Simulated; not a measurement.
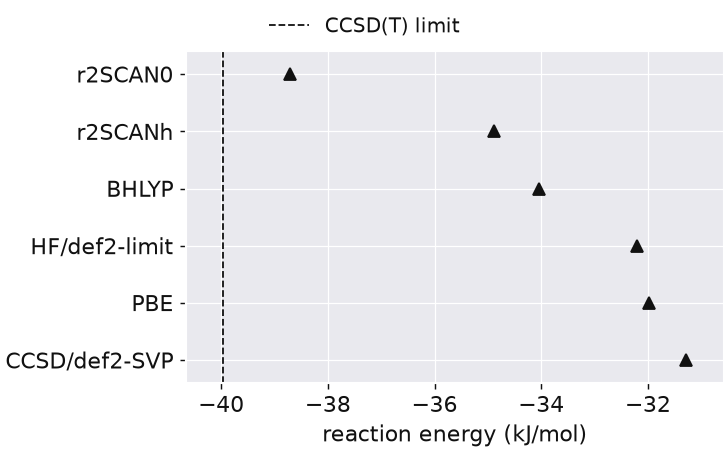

Electronic reaction energy of SnBrClF₂ ([F][Sn]([F])([Cl])[Br]) + HCl (Cl) → SnBrCl₂F ([F][Sn]([Cl])([Cl])[Br]) + HF (F) (SMILES in brackets) at several levels (functionals in def2-TZVPP unless a basis is named), isolated molecules at PBE0-D4 triple-zeta geometries, minima by their frequencies, no zero-point or thermal terms. The line is frozen-core CCSD(T) at the basis limit (MP2 extrapolated from triple and quadruple zeta, plus CCSD(T) less MP2 in a smaller set). The distance of CCSD/def2-SVP to the limit includes basis error. Core potentials past Kr.

What range do the values span, the line included?

Answer. From −40.0 kJ/mol (CCSD(T) limit) to −31.3 kJ/mol (CCSD/def2-SVP).

Give the values.

Answer.
```
        level  kJ/mol  less CCSD(T) limit
      r2SCAN0   −38.7                 1.3
      r2SCANh   −34.9                 5.1
        BHLYP   −34.0                 5.9
HF/def2-limit   −32.2                 7.8
          PBE   −32.0                 8.0
CCSD/def2-SVP   −31.3                 8.7
CCSD(T) limit   −40.0                 0.0
```

Note: no scalar relativity up to krypton; outer-core shells are correlated without core-valence functions, which makes the correlated values less sure; spin-orbit coupling is left out, and with Sn it can shift these values.
